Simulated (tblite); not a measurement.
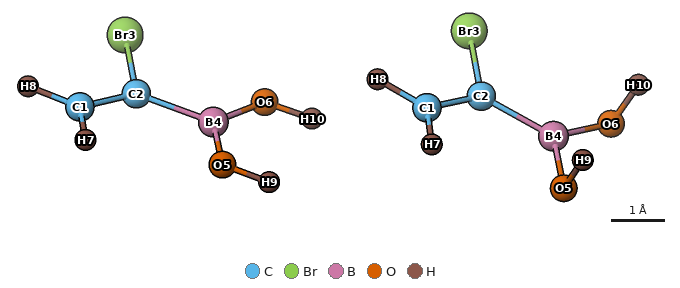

Two geometries of C₂H₄BBrO₂, drawn at one scale. One is the start of a relaxation, the other its converged end. The picture is a ball-and-stick view, seen from a free direction.

Method: GFN2-xTB geometry optimisation, gas phase (tblite 0.8.0). 

> Which of the two is the end point?

The left one is the relaxed one. The largest move after the best rigid fit is that of H9, 0.78 Å. Largest moves by element: H 0.78 Å, O 0.50 Å, B 0.31 Å, C 0.14 Å, Br 0.12 Å. Near-neighbour distances that change, for instance: B4–O6 1.463 → 1.346 Å, B4–O5 1.468 → 1.354 Å, O5–H9 0.995 → 0.958 Å, O6–H10 0.984 → 0.957 Å. Bond angles that change, for instance: B4–O6–H10 104.6° → 119.4°, B4–O5–H9 104.1° → 117.6°, O5–B4–O6 118.9° → 125.3°. Among other motions, groups turn about B4–O5 by about 90°, B4–O6 by about 90°. Over 44 geometry steps the energy falls by 33.0 kcal/mol. The run took 0.21 s on 1 thread of Arm Neoverse V1, on a shared host.
